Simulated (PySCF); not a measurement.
C₅H₄OS (SMILES O=Cc1ccsc1)

```xyz
11

O     2.5235    0.0776    1.0891
C     1.8591   -0.2205    0.1393
C     0.4171    0.0797   -0.0313
C    -0.6130   -0.7817    0.4335
C    -1.8510   -0.3039    0.1538
S    -1.7966    1.1976   -0.6759
C    -0.0786    1.1857   -0.6487
H     2.2953   -0.7829   -0.7147
H    -0.4238   -1.7041    0.9517
H    -2.7987   -0.7458    0.3884
H     0.4666    1.9984   -1.0852
```

Geometry: GFN2-xTB; a saddle point, not a minimum.

These are results of PBE0/pcSseg-1, SCF density, gas phase, non-relativistic in PySCF, not measurements.

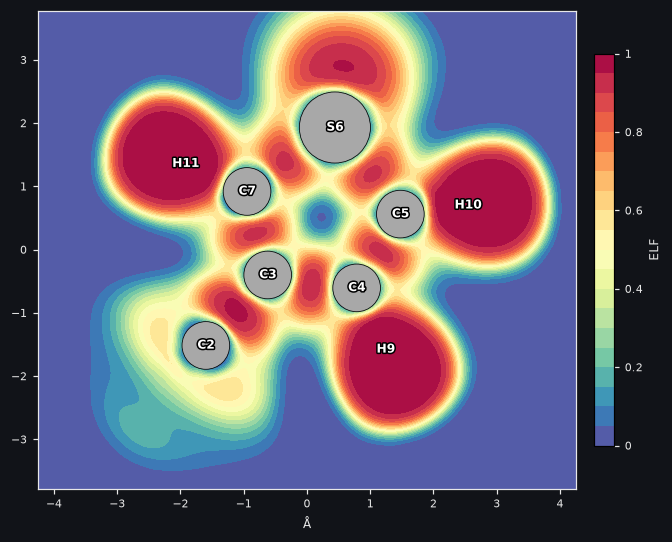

Figure 1. Electron localisation function on the plane of atoms C2, C3 and C4. Grey discs cover the atomic cores.

Question: What does the map show?

Answer:
- Atoms in the plane: C, S and H.
- C–C (1.36 Å): the ELF peaks at about 0.95 between the atoms, as expected for localised, covalent bonding.
- C–S (1.72 Å): the ELF peaks at about 0.90 between the atoms, as expected for a covalent bond.
- C–H (1.07 Å): the ELF climbs to about 1 towards the hydrogen, as it does in any bond to H (an ordinary covalent bond to hydrogen).
- C–C (1.42 Å): the ELF peaks at about 0.95 between the atoms, as expected for localised, covalent bonding.
- C–C (1.48 Å): the ELF peaks at about 0.95 between the atoms (localised, covalent bonding).
- The ELF also peaks beside S6, away from the bonds: lone-pair regions.

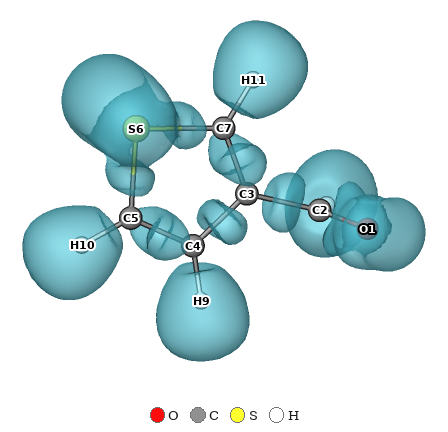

Figure 2. Isosurface of the electron localisation function at 0.75 (cyan), seen at a tilt. Only the valence region is drawn (cores and ρ < 0.01 e/Å³ removed).

Question: Describe the localisation domains.

Answer: The ELF exceeds this value in four regions between bonded C–C atoms (shared pairs), four regions around hydrogen nuclei, one region on O in which the atom's valence shell and bonds are merged and one region on S in which the atom's valence shell and bonds are merged. Along the contacts the grid gives the following. C–O (1.20 Å): the ELF peaks at about 0.85 between the atoms (a multiple bond).

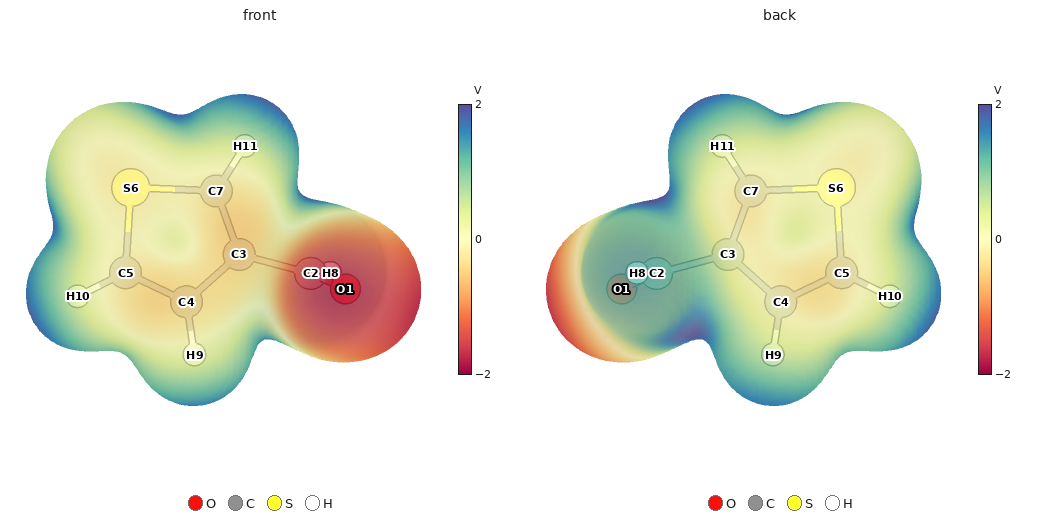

Figure 3. The electrostatic potential painted on the density surface at 0.004 e/bohr³, seen from the front and from behind; red is negative and blue positive.

Question: Which sites attract a positive test charge, and which a negative one?

Answer: A positive charge is drawn to the negative regions and a negative charge to the positive ones. The most negative region (about −1.7 V) lies over O1, the most positive (about +1.9 V) over the π face of C2. O1 is a likely acceptor of a hydrogen bond.

Question: What dipole moment does the calculation give?

Answer: Its dipole moment is 2.51 D.

Timing: the PBE0/pcSseg-1 NMR shielding run behind this (11 atoms in its input) needed 13 s on one thread of Intel Xeon 6975P-C, with a peak memory of 0.72 GiB. The host was shared with other jobs, which can slow a run.
